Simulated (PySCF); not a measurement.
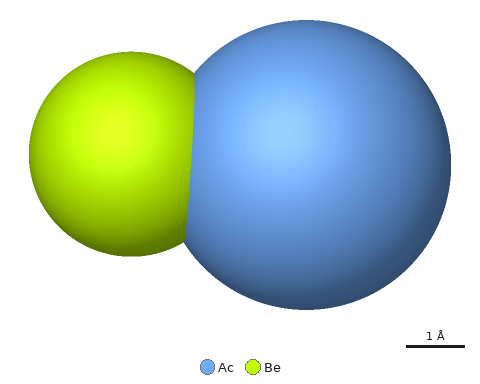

A diatomic species, drawn at its PBE/ANO-RCC-VDZP (UKS) bond length. The species is neutral and a spin doublet. Singly occupied orbitals: π↑. Program: PySCF 2.14.0; spin-free X2C-1e, Gaussian nucleus.

Give the equilibrium distance, the harmonic wavenumber and the dissociation energy to ground-configuration atoms with CCSD/ANO-RCC-VDZP (ROHF); HF/ANO-RCC-VDZP (ROHF); M06/ANO-RCC-VDZP (UKS); MP2/ANO-RCC-VDZP (ROHF); PBE/ANO-RCC-VDZP (UKS); PBE0/ANO-RCC-VDZP (UKS); SCS-MP2/ANO-RCC-VDZP (ROHF); r2SCAN/ANO-RCC-VDZP (UKS).

The species is AcBe.

```tsv
level	r_e (Å)	ω_e (cm⁻¹)	D_e (eV)
CCSD/ANO-RCC-VDZP (ROHF)	3.062	257	0.35
HF/ANO-RCC-VDZP (ROHF)	3.105	259	0.12
M06/ANO-RCC-VDZP (UKS)	3.089	253	0.56
MP2/ANO-RCC-VDZP (ROHF)	3.043	254	0.44
PBE/ANO-RCC-VDZP (UKS)	3.048	274	0.75
PBE0/ANO-RCC-VDZP (UKS)	3.034	275	0.63
SCS-MP2/ANO-RCC-VDZP (ROHF)	3.045	258	0.36
r2SCAN/ANO-RCC-VDZP (UKS)	3.029	283	0.74
```

The determinant isn't a pure spin state (⟨S²⟩ up to 1.51).
